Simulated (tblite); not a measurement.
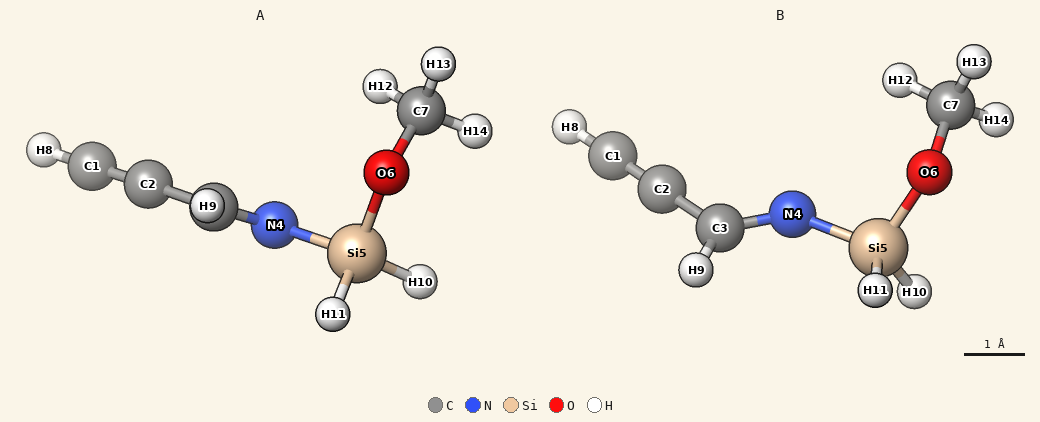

Two geometries of C$_{4}$H$_{7}$NOSi, drawn at one scale. One is the start of a relaxation, the other its converged end. A ball-and-stick model, seen from a free direction.

Level of theory: GFN2-xTB geometry optimisation, gas phase in tblite. 

Q: Which geometry has the lower energy?

A: Structure B is the relaxed one. Over 104 geometry steps the energy falls by 0.488 eV. H9 moves most after the best rigid fit: 1.31 Å. By element the largest moves are H 1.31 Å, N 0.46 Å, C 0.44 Å, O 0.40 Å, Si 0.25 Å. Among the contacts that change: Si5–O6 1.670 → 1.620 Å, O6–C7 1.421 → 1.394 Å, C3–N4 1.281 → 1.256 Å, C1–H8 1.067 → 1.050 Å. Bond angles that change, for instance: C3–N4–Si5 114.9° → 135.4°, N4–Si5–H11 108.8° → 119.7°, O6–Si5–H11 109.2° → 98.4°. Groups turn about N4–Si5 by about 60°.

Timing: the GFN2-xTB geometry optimisation behind this (14 atoms in its input) took 1.3 s of wall time on one thread of Intel Xeon Platinum 8259CL, with a peak memory of 0.18 GiB. The host was shared with other jobs, which can slow a run.
